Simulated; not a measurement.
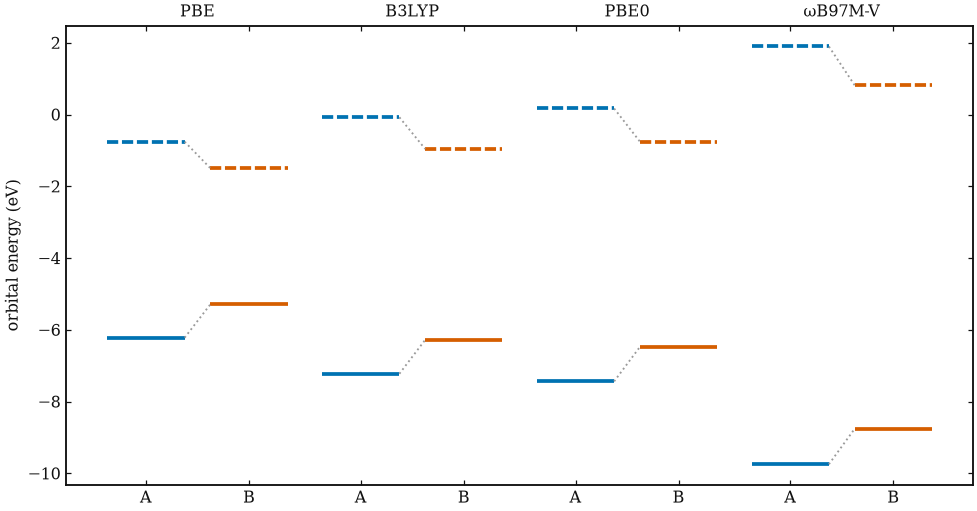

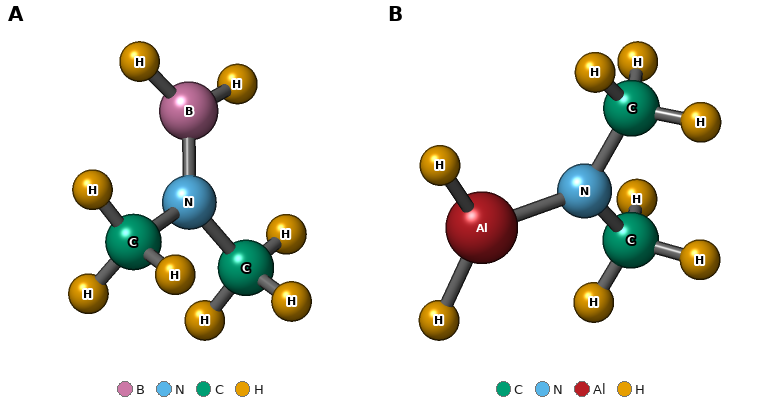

One change: A, C₂H₈BN (SMILES BN(C)C), becomes B, C₂H₈AlN (SMILES C[N](C)[AlH2]). BH₂ on N is replaced by AlH₂. HOMO (solid) and LUMO (dashed) computed in def2-TZVPP at PBE0-D4/def2-TZVP geometries, both minima by their frequencies, gas phase. Empty levels above zero depend strongly on the basis.

> What does the change do to HOMO and LUMO?

PBE: the HOMO rises by 0.93 eV, the LUMO falls by 0.74 eV, and the separation goes from 5.46 to 3.79 eV. B3LYP: the HOMO rises by 0.94 eV, the LUMO falls by 0.88 eV, and the separation goes from 7.15 to 5.32 eV. PBE0: the HOMO rises by 0.96 eV, the LUMO falls by 0.92 eV, and the separation goes from 7.60 to 5.72 eV. ωB97M-V: the HOMO rises by 0.99 eV, the LUMO falls by 1.08 eV, and the separation goes from 11.64 to 9.57 eV.

> Do the functionals agree on the effect?

They agree on the direction for both levels; the HOMO shift lies between 0.93 and 0.99 eV and the LUMO shift between −1.08 and −0.74 eV, while the separations themselves differ by up to 6.2 eV between functionals.
